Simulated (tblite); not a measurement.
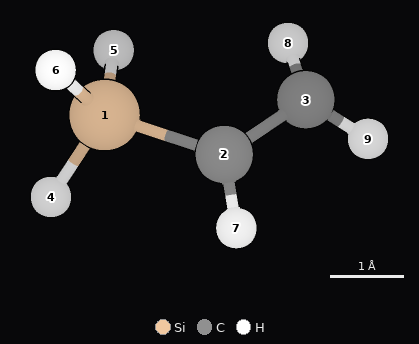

*The structure as given in the input (ball-and-stick view, seen at a tilt; atoms are numbered from 1 in the order of the input).*

Bond lengths as drawn: C–C 1.47 Å, C–H 1.04 Å, C–Si 1.83 Å and H–Si 1.41 to 1.42 Å.

## Run report: C2H6Si, geometry relaxation (part 1 of 2)

- system: C2H6Si, SMILES C=C[SiH3]
- method: GFN2-xTB geometry optimisation, gas phase (tblite 0.8.0)

Input:
```
{"job": {"kind": "relax", "xc": "GFN2-xTB", "basis": "xTB"}, "charge": 0, "multiplicity": 1}
Si    -0.723352     0.978543     0.327782
C      0.248592    -0.487469     0.845595
C     -0.233400    -1.778661     0.325813
H     -1.004831     1.768677     1.470529
H     -1.938068     0.564542    -0.274718
H      0.029683     1.754590    -0.581786
H      0.591427    -0.518525     1.827082
H     -1.056994    -1.736115    -0.303989
H     -0.158718    -2.598387     0.967578
```

The first line tells a small driver script what to run in tblite; the rest is the geometry in Å.

Run on 1 CPU thread, shared host.

Launch command:
```bash
OMP_NUM_THREADS=1 python <driver script> task.json out
```

The program's output:
```
step      E/eV     max force
  0    -244.23600    6.549
  1    -244.81172    3.697
  2    -244.97897    1.405
  3    -245.15843    1.340
  4    -245.33069    0.550
  5    -245.35054    0.423
  6    -245.36522    0.276
  7    -245.37598    0.267
  8    -245.38196    0.288
  9    -245.39275    0.267
 10    -245.40223    0.339
 11    -245.41464    0.378
 12    -245.42508    0.370
 13    -245.43312    0.254
 14    -245.43816    0.212
 15    -245.44122    0.140
 16    -245.44379    0.129
 17    -245.44608    0.129
 18    -245.44804    0.132
 19    -245.44966    0.104
 20    -245.45075    0.102
 21    -245.45145    0.074
 22    -245.45192    0.055
 23    -245.45222    0.042
 24    -245.45241    0.046
 25    -245.45261    0.046
 26    -245.45283    0.039
 27    -245.45298    0.028
 28    -245.45304    0.017
 29    -245.45306    0.016
 30    -245.45309    0.015
 31    -245.45313    0.023
 32    -245.45319    0.029
 33    -245.45324    0.022
 34    -245.45327    0.013
 35    -245.45330    0.020
 36    -245.45334    0.029
 37    -245.45341    0.035
 38    -245.45349    0.031
 39    -245.45357    0.031
 40    -245.45366    0.032
 41    -245.45381    0.045
 42    -245.45400    0.051
 43    -245.45419    0.052
 44    -245.45432    0.036
 45    -245.45440    0.024
 46    -245.45450    0.045
 47    -245.45472    0.068
 48    -245.45507    0.075
 49    -245.45536    0.046
 50    -245.45549    0.032
 51    -245.45557    0.032
 52    -245.45566    0.040
 53    -245.45580    0.054
 54    -245.45608    0.064
 55    -245.45644    0.068
 56    -245.45676    0.047
 57    -245.45706    0.051
 58    -245.45731    0.041
 59    -245.45741    0.046
 60    -245.45752    0.021
 61    -245.45756    0.016
 62    -245.45758    0.014
 63    -245.45760    0.015
 64    -245.45764    0.020
 65    -245.45768    0.027
 66    -245.45770    0.008
```

Trajectory as extended XYZ (Å, eV, eV/Å), 34 frames, from step=0 to step=66:
```
9
Properties=species:S:1:pos:R:3:forces:R:3 step=0 energy=-244.23600
Si   -0.7234    0.9785    0.3278    0.3430   0.2310  -0.2390
C     0.2486   -0.4875    0.8456   -2.9150  -5.1890  -2.3270
C    -0.2334   -1.7787    0.3258    1.6530   5.5180   3.1140
H    -1.0048    1.7687    1.4705   -0.2310   0.5540   0.9130
H    -1.9381    0.5645   -0.2747   -0.9240  -0.2370  -0.4660
H     0.0297    1.7546   -0.5818    0.5950   0.7060  -0.8140
H     0.5914   -0.5185    1.8271    1.3760  -0.1390   1.0290
H    -1.0570   -1.7361   -0.3040   -0.4940  -0.2200  -1.5210
H    -0.1587   -2.5984    0.9676    0.5970  -1.2250   0.3110
9
Properties=species:S:1:pos:R:3:forces:R:3 step=2 energy=-244.97897
Si   -0.7152    0.9833    0.3219    0.0300   0.3120  -0.1850
C     0.2024   -0.5467    0.8330   -0.9470  -0.4440   0.7470
C    -0.2341   -1.7208    0.3762   -1.0300   0.2110   0.9320
H    -1.0095    1.7803    1.4909   -0.0650   0.1790   0.3690
H    -1.9584    0.5599   -0.2850   -0.3430  -0.0150  -0.1950
H     0.0439    1.7712   -0.6009    0.3640   0.4040  -0.4690
H     0.6209   -0.5220    1.8335    0.8150  -0.0960  -0.3780
H    -1.0529   -1.7414   -0.3317    0.6420  -0.2130  -0.5240
H    -0.1427   -2.6166    0.9660    0.5340  -0.3380  -0.2960
9
Properties=species:S:1:pos:R:3:forces:R:3 step=4 energy=-245.33069
Si   -0.7099    1.0124    0.3041   -0.3990   0.3780   0.0290
C     0.1079   -0.5590    0.9078   -0.5110  -0.1540   0.1070
C    -0.3409   -1.7267    0.4653    0.1300   0.2640   0.1030
H    -1.0162    1.7996    1.5288    0.0900  -0.0940  -0.3380
H    -1.9936    0.5588   -0.3056    0.3650   0.2850   0.0730
H     0.0809    1.8117   -0.6482   -0.0750  -0.1370   0.1420
H     0.7085   -0.5327    1.8048    0.2380  -0.0250  -0.0590
H    -0.9948   -1.7626   -0.3904    0.0090  -0.1880   0.0100
H    -0.0874   -2.6544    0.9373    0.1530  -0.3290  -0.0680
9
Properties=species:S:1:pos:R:3:forces:R:3 step=6 energy=-245.36522
Si   -0.7240    1.0313    0.3029   -0.0210  -0.0340   0.0790
C     0.0712   -0.5594    0.9314   -0.1600   0.1360   0.1040
C    -0.3575   -1.7280    0.4832    0.1940  -0.1630  -0.1100
H    -1.0139    1.8007    1.5219    0.0160   0.0940  -0.1370
H    -1.9853    0.5718   -0.3072    0.1280   0.2310  -0.0380
H     0.0844    1.8131   -0.6505   -0.0830  -0.1420   0.1610
H     0.7328   -0.5357    1.7936   -0.0690   0.0190  -0.1310
H    -0.9826   -1.7751   -0.3980   -0.0670  -0.1400   0.1970
H    -0.0708   -2.6715    0.9265    0.0610  -0.0020  -0.1240
9
Properties=species:S:1:pos:R:3:forces:R:3 step=8 energy=-245.38196
Si   -0.7318    1.0363    0.3082    0.1710  -0.1710   0.0640
C     0.0502   -0.5559    0.9411    0.0050  -0.0670   0.0150
C    -0.3449   -1.7323    0.4799    0.0280  -0.0650  -0.0470
H    -1.0117    1.8066    1.5087   -0.0520   0.2540   0.1260
H    -1.9724    0.5919   -0.3095   -0.1790   0.1130  -0.1660
H     0.0789    1.8023   -0.6386    0.0490  -0.0330   0.0300
H     0.7341   -0.5347    1.7838   -0.0820   0.0590  -0.0380
H    -0.9861   -1.7882   -0.3863   -0.1010  -0.1030   0.0940
H    -0.0621   -2.6787    0.9167    0.1610   0.0140  -0.0770
9
Properties=species:S:1:pos:R:3:forces:R:3 step=10 energy=-245.40223
Si   -0.7302    1.0300    0.3217   -0.1880   0.0630   0.0670
C     0.0209   -0.5609    0.9555    0.1980  -0.2540  -0.1060
C    -0.3287   -1.7433    0.4740   -0.1760  -0.0350   0.0360
H    -1.0134    1.8387    1.5026   -0.0240   0.1470   0.0700
H    -1.9722    0.6302   -0.3289   -0.1490   0.0700  -0.1040
H     0.0786    1.7859   -0.6216    0.1990   0.0370  -0.0750
H     0.7313   -0.5281    1.7686   -0.0010   0.0310   0.1500
H    -1.0002   -1.8163   -0.3642   -0.1220  -0.0380  -0.0360
H    -0.0319   -2.6890    0.8962    0.2620  -0.0210  -0.0020
9
Properties=species:S:1:pos:R:3:forces:R:3 step=12 energy=-245.42508
Si   -0.7414    1.0274    0.3429   -0.3090   0.1980  -0.0490
C    -0.0075   -0.5813    0.9706    0.1730   0.0190  -0.2120
C    -0.3256   -1.7657    0.4734   -0.1450  -0.0490   0.1030
H    -1.0177    1.8931    1.5011    0.0210  -0.0780  -0.0860
H    -1.9843    0.6873   -0.3628    0.0160   0.0480   0.0640
H     0.0946    1.7673   -0.6051    0.1460  -0.0670   0.0490
H     0.7307   -0.5185    1.7572   -0.0090  -0.0840   0.1600
H    -1.0256   -1.8577   -0.3394   -0.0970   0.0050  -0.0380
H     0.0312   -2.7046    0.8661    0.2040   0.0080   0.0090
9
Properties=species:S:1:pos:R:3:forces:R:3 step=14 energy=-245.43816
Si   -0.7601    1.0331    0.3502    0.0170   0.0250  -0.0910
C    -0.0061   -0.5894    0.9621   -0.0370   0.1850  -0.0980
C    -0.3309   -1.7787    0.4766   -0.0160   0.0560   0.0620
H    -1.0195    1.9160    1.4977   -0.0010  -0.1110  -0.0630
H    -1.9930    0.7162   -0.3763   -0.0290   0.0160   0.0740
H     0.1112    1.7536   -0.5933    0.0490  -0.1100   0.1210
H     0.7254   -0.5185    1.7616   -0.0570  -0.1070  -0.0380
H    -1.0452   -1.8764   -0.3275    0.0100  -0.0130   0.0540
H     0.0726   -2.7086    0.8529    0.0640   0.0600  -0.0210
9
Properties=species:S:1:pos:R:3:forces:R:3 step=16 energy=-245.44379
Si   -0.7673    1.0370    0.3471    0.0990  -0.0740  -0.0380
C    -0.0041   -0.5830    0.9508   -0.0750   0.0230   0.0620
C    -0.3329   -1.7780    0.4801    0.0180   0.0630  -0.0180
H    -1.0201    1.9155    1.4921   -0.0280  -0.0480   0.0190
H    -1.9980    0.7261   -0.3753   -0.0960  -0.0020   0.0220
H     0.1211    1.7419   -0.5819    0.0890  -0.0370   0.0270
H     0.7182   -0.5251    1.7621   -0.0420  -0.0220  -0.1200
H    -1.0525   -1.8824   -0.3197    0.0390  -0.0220   0.0600
H     0.0900   -2.7047    0.8486   -0.0030   0.1180  -0.0140
9
Properties=species:S:1:pos:R:3:forces:R:3 step=18 energy=-245.44804
Si   -0.7699    1.0370    0.3439   -0.0300  -0.0230   0.0040
C    -0.0145   -0.5781    0.9491   -0.0310  -0.0810   0.0870
C    -0.3333   -1.7758    0.4828    0.0110  -0.0300  -0.0790
H    -1.0227    1.9162    1.4874   -0.0300  -0.0320   0.0350
H    -2.0080    0.7409   -0.3757   -0.0490  -0.0010   0.0190
H     0.1373    1.7279   -0.5692    0.1220   0.0120  -0.0500
H     0.7122   -0.5310    1.7527    0.0380   0.0660  -0.0350
H    -1.0576   -1.8940   -0.3077   -0.0150  -0.0120  -0.0090
H     0.1109   -2.6960    0.8405   -0.0160   0.1020   0.0270
9
Properties=species:S:1:pos:R:3:forces:R:3 step=20 energy=-245.45075
Si   -0.7735    1.0364    0.3419   -0.0410   0.0360   0.0000
C    -0.0275   -0.5792    0.9544   -0.0040  -0.0230  -0.0040
C    -0.3341   -1.7765    0.4817    0.0110  -0.0130  -0.0520
H    -1.0267    1.9165    1.4865   -0.0200  -0.0350   0.0110
H    -2.0187    0.7537   -0.3760    0.0130   0.0050   0.0240
H     0.1570    1.7178   -0.5626    0.0440  -0.0280  -0.0070
H     0.7123   -0.5309    1.7432    0.0550   0.0790   0.0320
H    -1.0626   -1.9050   -0.3003   -0.0620  -0.0060  -0.0570
H     0.1281   -2.6856    0.8350    0.0050  -0.0150   0.0520
9
Properties=species:S:1:pos:R:3:forces:R:3 step=22 energy=-245.45192
Si   -0.7754    1.0371    0.3403    0.0200   0.0120   0.0000
C    -0.0302   -0.5801    0.9554   -0.0020   0.0270  -0.0460
C    -0.3336   -1.7765    0.4773    0.0030   0.0230   0.0110
H    -1.0296    1.9122    1.4878   -0.0180  -0.0160   0.0130
H    -2.0225    0.7558   -0.3734    0.0120   0.0070   0.0060
H     0.1668    1.7130   -0.5613   -0.0090  -0.0450   0.0240
H     0.7145   -0.5260    1.7415    0.0080   0.0450  -0.0050
H    -1.0671   -1.9074   -0.3014   -0.0140  -0.0010  -0.0210
H     0.1315   -2.6809    0.8377   -0.0020  -0.0520   0.0170
9
Properties=species:S:1:pos:R:3:forces:R:3 step=24 energy=-245.45241
Si   -0.7748    1.0377    0.3395    0.0090  -0.0050   0.0090
C    -0.0283   -0.5785    0.9523    0.0110   0.0070  -0.0170
C    -0.3327   -1.7752    0.4750   -0.0090  -0.0080   0.0290
H    -1.0317    1.9076    1.4893   -0.0150   0.0000   0.0200
H    -2.0225    0.7544   -0.3708    0.0020   0.0100  -0.0080
H     0.1691    1.7095   -0.5604    0.0030  -0.0200   0.0050
H     0.7150   -0.5212    1.7412   -0.0130   0.0230  -0.0380
H    -1.0688   -1.9061   -0.3036    0.0340   0.0030   0.0170
H     0.1290   -2.6809    0.8413   -0.0210  -0.0110  -0.0160
9
Properties=species:S:1:pos:R:3:forces:R:3 step=26 energy=-245.45283
Si   -0.7747    1.0384    0.3399   -0.0280  -0.0030   0.0100
C    -0.0282   -0.5771    0.9489    0.0190  -0.0160   0.0130
C    -0.3328   -1.7753    0.4760   -0.0100  -0.0330   0.0100
H    -1.0349    1.9052    1.4917   -0.0070   0.0010   0.0130
H    -2.0228    0.7570   -0.3702   -0.0010   0.0110  -0.0140
H     0.1727    1.7034   -0.5579    0.0180   0.0100  -0.0140
H     0.7150   -0.5150    1.7370    0.0010   0.0060  -0.0260
H    -1.0685   -1.9070   -0.3030    0.0310   0.0030   0.0220
H     0.1285   -2.6824    0.8416   -0.0240   0.0220  -0.0150
9
Properties=species:S:1:pos:R:3:forces:R:3 step=28 energy=-245.45304
Si   -0.7763    1.0389    0.3411   -0.0140  -0.0010  -0.0010
C    -0.0295   -0.5776    0.9481    0.0080  -0.0030   0.0040
C    -0.3333   -1.7769    0.4777    0.0010  -0.0040  -0.0020
H    -1.0374    1.9055    1.4937   -0.0020  -0.0070   0.0010
H    -2.0234    0.7613   -0.3717   -0.0030   0.0090  -0.0130
H     0.1764    1.6995   -0.5564    0.0020   0.0090   0.0010
H     0.7158   -0.5110    1.7327    0.0150  -0.0070  -0.0010
H    -1.0676   -1.9091   -0.3013   -0.0010  -0.0010   0.0050
H     0.1296   -2.6834    0.8401   -0.0070   0.0050   0.0060
9
Properties=species:S:1:pos:R:3:forces:R:3 step=30 energy=-245.45309
Si   -0.7772    1.0388    0.3413    0.0090  -0.0030  -0.0050
C    -0.0294   -0.5780    0.9485    0.0000   0.0070  -0.0070
C    -0.3334   -1.7773    0.4781    0.0040   0.0130   0.0020
H    -1.0377    1.9055    1.4940   -0.0030  -0.0090   0.0000
H    -2.0237    0.7626   -0.3732   -0.0030   0.0070  -0.0110
H     0.1767    1.6998   -0.5562   -0.0090   0.0010   0.0120
H     0.7171   -0.5111    1.7321    0.0110  -0.0070   0.0000
H    -1.0675   -1.9096   -0.3007   -0.0100  -0.0010  -0.0010
H     0.1295   -2.6834    0.8401    0.0010  -0.0080   0.0110
9
Properties=species:S:1:pos:R:3:forces:R:3 step=32 energy=-245.45319
Si   -0.7789    1.0382    0.3409    0.0280  -0.0040  -0.0060
C    -0.0276   -0.5778    0.9480   -0.0070   0.0080  -0.0130
C    -0.3330   -1.7773    0.4786   -0.0010   0.0150   0.0070
H    -1.0392    1.9031    1.4952   -0.0060  -0.0090  -0.0020
H    -2.0246    0.7657   -0.3771    0.0040   0.0020  -0.0030
H     0.1769    1.7003   -0.5545   -0.0140   0.0000   0.0150
H     0.7209   -0.5114    1.7301   -0.0010  -0.0010  -0.0060
H    -1.0678   -1.9100   -0.2993   -0.0130   0.0010  -0.0010
H     0.1278   -2.6837    0.8420    0.0100  -0.0120   0.0100
```

Timing: the GFN2-xTB geometry optimisation behind this (9 atoms in its input) took 0.95 s on one thread of Arm Neoverse N1. The machine was shared with other jobs, which can slow a run.
